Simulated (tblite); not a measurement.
# Run report: CH4GeO, geometry relaxation

System: CH4GeO.
Method: GFN2-xTB, R-SCC (tblite 0.8.0).

The geometry comes from this level: GFN2-xTB.

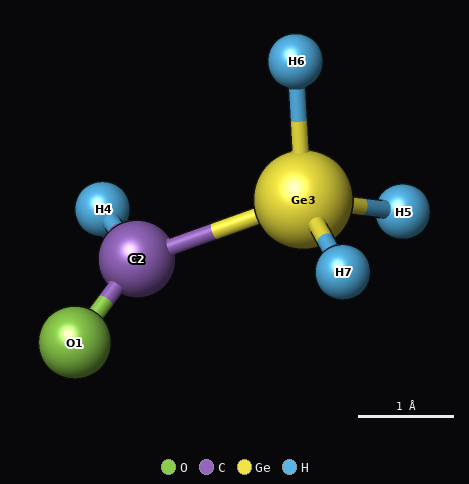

Figure 1. The starting structure (ball-and-stick view, seen at a tilt; atoms are numbered from 1 in the order of the input). Sticks mark near contacts.

**The input (run.py)**
```python
# GFN2-xTB geometry optimisation
import json
import numpy as np
from tblite.interface import Calculator
from tblite.interface import symbols_to_numbers
from scipy.optimize import minimize

symbols = list(map(str, np.loadtxt("start.xyz", skiprows=2, usecols=0, dtype=str, ndmin=1)))
numbers = np.array(symbols_to_numbers(symbols))
positions = np.loadtxt("start.xyz", skiprows=2, usecols=(1, 2, 3), ndmin=2) / 0.5291772

calculator = Calculator("GFN2-xTB", numbers, positions, charge=0, uhf=0)
calculator.set("verbosity", 0)
calculator.set("accuracy", 0.01)
last, frames, energies, grads = [None], [], [], []

def fun(x):
    calculator.update(x.reshape(-1, 3))
    last[0] = calculator.singlepoint(last[0])
    return float(last[0].get('energy')), last[0].get('gradient').ravel()

def show(x):
    e, g = fun(x)
    frames.append(x.reshape(-1, 3).tolist())
    energies.append(e)
    grads.append(g.reshape(-1, 3).tolist())
    print(f"{len(energies) - 1:4d} {e:16.9f} {np.abs(g).max():12.3e} {np.linalg.norm(g):12.3e}")

print("step      energy/Eh       max grad     grad norm")
show(positions.ravel())
opt = minimize(fun, positions.ravel(), jac=True, method="BFGS", callback=show, options={"gtol": 3e-05, "maxiter": 500})
print("converged:", opt.success, "-", opt.message)
fun(opt.x)
wfn = last[0]
final = opt.x.reshape(-1, 3)
print("final geometry (angstrom)")
for s, p in zip(symbols, final * 0.529177210903):
    print(f"{s:<2} {p[0]:12.6f} {p[1]:12.6f} {p[2]:12.6f}")
print(f"total energy: {wfn.get('energy') * 627.5095:.8f} kcal/mol")
eps = np.atleast_2d(wfn.get("orbital-energies")) * 27.211386
occ = np.atleast_2d(wfn.get("orbital-occupations"))
filled = occ.sum(axis=0) if eps.shape[0] == 1 else occ[0]
homo = np.nonzero(filled > 0.5)[0].max()
print("  MO   occupation   energy/eV")
for i in range(max(0, homo - 4), min(eps.shape[1], homo + 5)):
    print(f"{i + 1:4d} {filled[i]:10.4f} {eps[0, i]:12.4f}")
mu = wfn.get("dipole") * 2.541746
print(f"dipole: {np.linalg.norm(mu):.4f} D, components " + " ".join(f"{c:.4f}" for c in mu))
q = wfn.get("charges")
print("Charges:", " ".join(f"{s}{i + 1}={c:+.4f}" for i, (s, c) in enumerate(zip(symbols, q))))
out = {k: np.asarray(wfn.get(k)).tolist() for k in ("energy", "gradient", "charges", "dipole", "orbital-energies", "orbital-occupations")}
out.update(symbols=symbols, positions=(positions * 0.529177210903).tolist(), final=final.tolist(), frames=frames, step_energies=energies, grads=grads, success=bool(opt.success))
json.dump(out, open("results.json", "w"))
```

**File start.xyz**
```
7

O      0.227590    -2.077290     0.391660
C     -0.428780    -1.107750     0.140870
Ge     0.312780     0.726880    -0.088420
H     -1.530220    -1.197740     0.020010
H     -0.053710     1.249940    -1.440130
H     -0.320100     1.652070     0.900550
H      1.792440     0.753890     0.075460
```

Launched with:
```bash
python run.py
```

**Log**
```
step      energy/Eh       max grad     grad norm
   0    -10.114114383    4.769e-04    7.752e-04
   1    -10.114114559    2.732e-04    4.600e-04
   2    -10.114114637    7.993e-05    1.310e-04
   3    -10.114114655    4.246e-05    8.791e-05
   4    -10.114114669    3.996e-05    9.035e-05
   5    -10.114114682    6.165e-05    9.314e-05
   6    -10.114114697    6.247e-05    8.641e-05
   7    -10.114114709    3.952e-05    7.313e-05
   8    -10.114114717    3.372e-05    6.386e-05
   9    -10.114114723    2.765e-05    5.859e-05
converged: True - Optimization terminated successfully.
final geometry (angstrom)
O      0.227379    -2.076913     0.391471
C     -0.429075    -1.107840     0.140740
Ge     0.313046     0.726789    -0.088712
H     -1.530275    -1.198248     0.020507
H     -0.053674     1.250202    -1.440185
H     -0.320008     1.651880     0.900346
H      1.792608     0.754130     0.075831
total energy: -6346.70307306 kcal/mol
  MO   occupation   energy/eV
   5     2.0000     -14.9871
   6     2.0000     -13.9786
   7     2.0000     -12.4636
   8     2.0000     -12.4471
   9     2.0000     -10.8045
  10     0.0000      -7.9515
  11     0.0000      -3.9281
  12     0.0000      -3.5267
  13     0.0000      -3.5008
dipole: 2.0853 D, components -1.1461 1.6868 -0.4358
Charges: O1=-0.2854 C2=+0.1662 Ge3=+0.0701 H4=+0.0304 H5=+0.0004 H6=+0.0007 H7=+0.0177
```

**Trajectory as extended XYZ (Å, eV, eV/Å), 10 frames, from step=0 to step=9**
```
7
Properties=species:S:1:pos:R:3:forces:R:3 step=0 energy=-275.21907
O     0.2276   -2.0773    0.3917   -0.0160   0.0245  -0.0065
C    -0.4288   -1.1078    0.1409    0.0044  -0.0232   0.0042
Ge    0.3128    0.7269   -0.0884    0.0048  -0.0007  -0.0023
H    -1.5302   -1.1977    0.0200    0.0085  -0.0019   0.0026
H    -0.0537    1.2499   -1.4401   -0.0003   0.0003   0.0003
H    -0.3201    1.6521    0.9005   -0.0006   0.0001   0.0005
H     1.7924    0.7539    0.0755   -0.0008   0.0008   0.0012
7
Properties=species:S:1:pos:R:3:forces:R:3 step=1 energy=-275.21908
O     0.2274   -2.0770    0.3916    0.0067  -0.0103   0.0024
C    -0.4287   -1.1080    0.1409   -0.0140   0.0118  -0.0042
Ge    0.3128    0.7269   -0.0884    0.0024  -0.0014  -0.0017
H    -1.5301   -1.1978    0.0200    0.0049  -0.0021   0.0022
H    -0.0537    1.2499   -1.4401   -0.0001   0.0007   0.0002
H    -0.3201    1.6521    0.9006   -0.0001   0.0000  -0.0001
H     1.7924    0.7539    0.0755    0.0003   0.0012   0.0012
7
Properties=species:S:1:pos:R:3:forces:R:3 step=2 energy=-275.21908
O     0.2275   -2.0771    0.3916   -0.0005   0.0003  -0.0003
C    -0.4288   -1.1079    0.1409   -0.0041   0.0016  -0.0012
Ge    0.3129    0.7269   -0.0885    0.0018  -0.0011  -0.0014
H    -1.5301   -1.1978    0.0201    0.0024  -0.0022   0.0019
H    -0.0537    1.2499   -1.4401   -0.0001   0.0007   0.0001
H    -0.3201    1.6521    0.9006    0.0001  -0.0002  -0.0003
H     1.7924    0.7539    0.0755    0.0004   0.0010   0.0012
7
Properties=species:S:1:pos:R:3:forces:R:3 step=3 energy=-275.21908
O     0.2275   -2.0771    0.3916   -0.0016   0.0019  -0.0008
C    -0.4289   -1.1079    0.1409   -0.0002  -0.0001  -0.0004
Ge    0.3129    0.7268   -0.0885    0.0010  -0.0007  -0.0010
H    -1.5300   -1.1978    0.0201   -0.0001  -0.0022   0.0016
H    -0.0537    1.2500   -1.4401    0.0000   0.0007   0.0000
H    -0.3201    1.6521    0.9005    0.0003  -0.0005  -0.0006
H     1.7924    0.7539    0.0755    0.0007   0.0008   0.0012
7
Properties=species:S:1:pos:R:3:forces:R:3 step=4 energy=-275.21908
O     0.2274   -2.0770    0.3916   -0.0012   0.0016  -0.0007
C    -0.4289   -1.1079    0.1409    0.0017  -0.0003  -0.0001
Ge    0.3129    0.7268   -0.0885    0.0001  -0.0002  -0.0006
H    -1.5300   -1.1979    0.0201   -0.0021  -0.0018   0.0013
H    -0.0537    1.2500   -1.4401    0.0001   0.0008  -0.0002
H    -0.3201    1.6521    0.9005    0.0005  -0.0008  -0.0008
H     1.7925    0.7540    0.0755    0.0008   0.0007   0.0011
7
Properties=species:S:1:pos:R:3:forces:R:3 step=5 energy=-275.21908
O     0.2274   -2.0770    0.3916   -0.0002   0.0006  -0.0004
C    -0.4290   -1.1079    0.1408    0.0022  -0.0003   0.0000
Ge    0.3130    0.7268   -0.0886   -0.0004   0.0004  -0.0003
H    -1.5300   -1.1980    0.0202   -0.0032  -0.0011   0.0009
H    -0.0537    1.2500   -1.4401    0.0002   0.0008  -0.0003
H    -0.3201    1.6520    0.9005    0.0006  -0.0009  -0.0010
H     1.7925    0.7540    0.0756    0.0008   0.0005   0.0010
7
Properties=species:S:1:pos:R:3:forces:R:3 step=6 energy=-275.21908
O     0.2273   -2.0770    0.3915    0.0012  -0.0005  -0.0001
C    -0.4290   -1.1078    0.1408    0.0013  -0.0005   0.0001
Ge    0.3130    0.7268   -0.0886   -0.0006   0.0010   0.0000
H    -1.5301   -1.1981    0.0203   -0.0032  -0.0001   0.0006
H    -0.0537    1.2501   -1.4401    0.0004   0.0008  -0.0005
H    -0.3201    1.6520    0.9005    0.0005  -0.0009  -0.0010
H     1.7925    0.7540    0.0757    0.0005   0.0003   0.0008
7
Properties=species:S:1:pos:R:3:forces:R:3 step=7 energy=-275.21908
O     0.2273   -2.0769    0.3915    0.0019  -0.0009   0.0000
C    -0.4290   -1.1078    0.1408   -0.0002  -0.0010   0.0002
Ge    0.3130    0.7268   -0.0887   -0.0005   0.0010  -0.0001
H    -1.5301   -1.1982    0.0204   -0.0020   0.0008   0.0006
H    -0.0537    1.2501   -1.4402    0.0005   0.0008  -0.0006
H    -0.3200    1.6520    0.9004    0.0003  -0.0007  -0.0007
H     1.7926    0.7541    0.0757    0.0000   0.0001   0.0005
7
Properties=species:S:1:pos:R:3:forces:R:3 step=8 energy=-275.21908
O     0.2273   -2.0769    0.3915    0.0017  -0.0008  -0.0001
C    -0.4291   -1.1078    0.1407   -0.0013  -0.0012   0.0003
Ge    0.3130    0.7268   -0.0887   -0.0002   0.0005  -0.0003
H    -1.5302   -1.1982    0.0204   -0.0005   0.0012   0.0006
H    -0.0537    1.2502   -1.4402    0.0006   0.0007  -0.0006
H    -0.3200    1.6519    0.9004    0.0000  -0.0003  -0.0002
H     1.7926    0.7541    0.0758   -0.0004   0.0000   0.0004
7
Properties=species:S:1:pos:R:3:forces:R:3 step=9 energy=-275.21908
O     0.2274   -2.0769    0.3915    0.0011  -0.0004  -0.0003
C    -0.4291   -1.1078    0.1407   -0.0014  -0.0011   0.0003
Ge    0.3130    0.7268   -0.0887    0.0000  -0.0003  -0.0005
H    -1.5303   -1.1983    0.0205    0.0007   0.0011   0.0007
H    -0.0537    1.2502   -1.4402    0.0007   0.0007  -0.0006
H    -0.3200    1.6519    0.9003   -0.0003   0.0001   0.0002
H     1.7926    0.7541    0.0758   -0.0007  -0.0001   0.0002
```

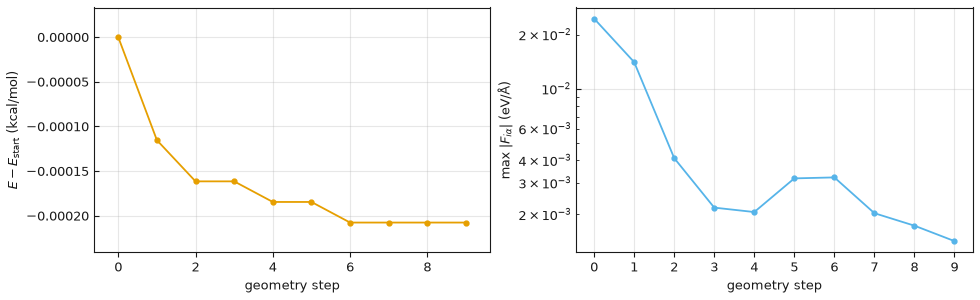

Figure 2. Progress of the relaxation, step by step (steps are counted from 0). The atoms keep their places after the best rigid fit (all moves are under 0.005 Å). The energy falls by next to nothing (0.0 kcal/mol) in 9 geometry steps. Largest force component: 0.025 eV/Å at the start, 0.0014 eV/Å at the end.

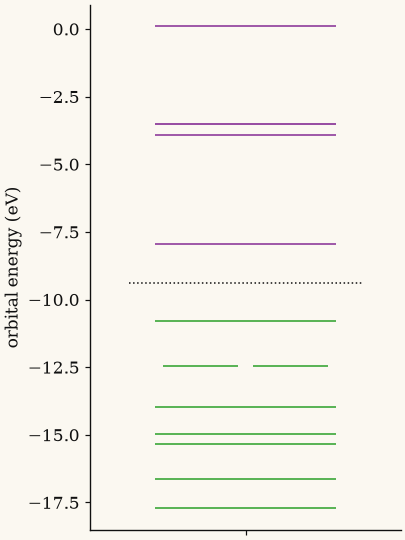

Figure 3. Orbital energies near the frontier; the dotted line parts filled from empty levels, and levels within 0.02 eV of each other stand side by side. Highest filled −10.80 eV, lowest empty −7.95 eV, 2.85 eV apart.

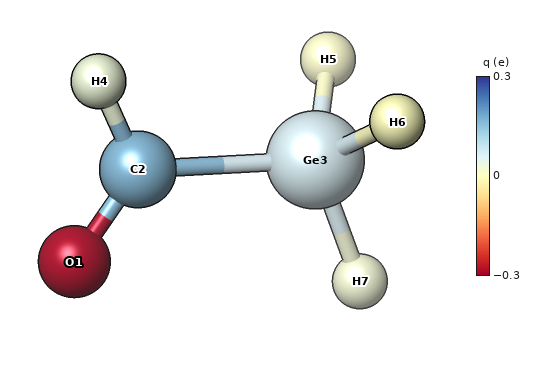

Figure 4. Mulliken charges, as the colour of each atom (ball-and-stick view, seen at a tilt; atoms are numbered from 1 in the order of the input). By element: O −0.29, C +0.17, Ge +0.07 and H 0.00 to +0.03 e.

**Key numbers**

- outcome: converged
- total energy: −10.114115 hartree
- basis functions: 21
- largest force: 0.002 eV/Å
- HOMO: −10.80 eV
- LUMO: −7.95 eV
- dipole moment: 2.09 D
- hardware: 1 thread of Intel Xeon @ 2.70GHz, 189 GiB of memory available, shared host
- wall time: 0.68 s
- peak memory: 0.082 GiB
